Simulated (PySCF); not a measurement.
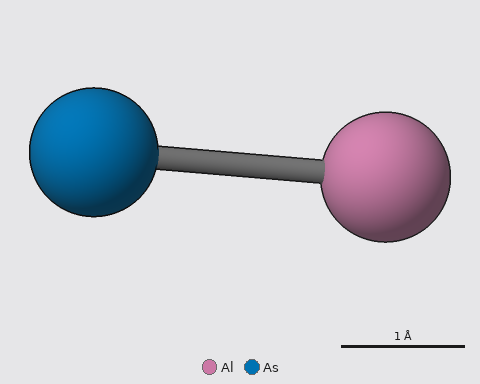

A diatomic species, drawn at its r2SCAN0/STO-3G (UKS) bond length. Charge 0, triplet. Singly occupied orbitals: π↑↑. Program: PySCF 2.14.0; non-relativistic.

Give the equilibrium distance and the harmonic wavenumber with CCSD(T)/STO-3G (UHF); CCSD/STO-3G (UHF); M06-2X/STO-3G (UKS); r2SCAN0/STO-3G (UKS).

The species is AlAs.

| level | r_e (Å) | ω_e (cm⁻¹) |
| --- | --- | --- |
| CCSD(T)/STO-3G (UHF) | 2.450 | 412 |
| CCSD/STO-3G (UHF) | 2.450 | 412 |
| M06-2X/STO-3G (UKS) | 2.422 | 412 |
| r2SCAN0/STO-3G (UKS) | 2.427 | 411 |

The run warned: fragment energies failed.
